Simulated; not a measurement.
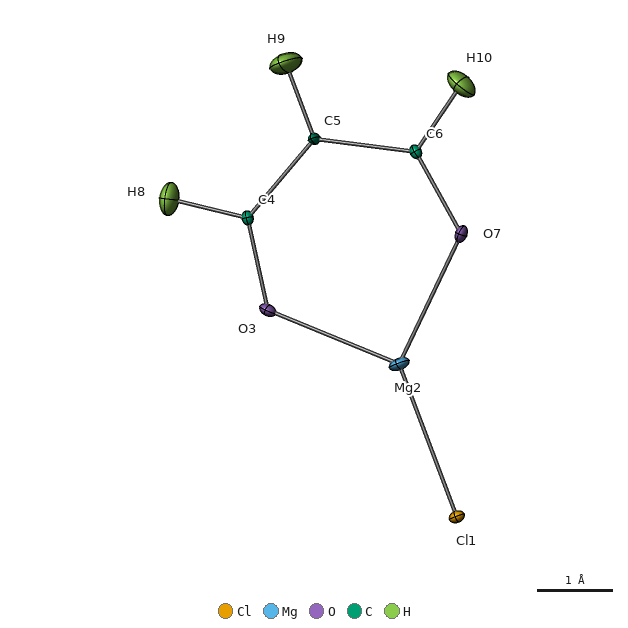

Displacement ellipsoids at the 50 % level, from the internal vibrations of the free molecule (harmonic, no overall translation or rotation; no half-axis is drawn under 0.075 Å). Vibrations computed with RKS PBE0-D4/def2-TZVP. Temperature: 200 K.

List U_eq and the three principal root-mean-square amplitudes for each kind of atom.

```
   atom  U_eq (Å²)   rms amplitudes (Å)
    Cl1     0.0041  0.041, 0.068, 0.078
    Mg2     0.0087  0.036, 0.091, 0.129
 O3, O7     0.0070  0.047, 0.075, 0.115
 C4, C6     0.0032  0.037, 0.062, 0.066
     C5     0.0092  0.047, 0.048, 0.152
H8, H10     0.0229  0.082, 0.143, 0.203
     H9     0.0408  0.084, 0.139, 0.310
```

Cost: the PBE0-D4/def2-TZVP vibrational analysis behind this (10 atoms in its input) took 4.7 min of wall time on 4 threads of Arm Neoverse V1. The host was shared, so the time is rough. The program was a development build.
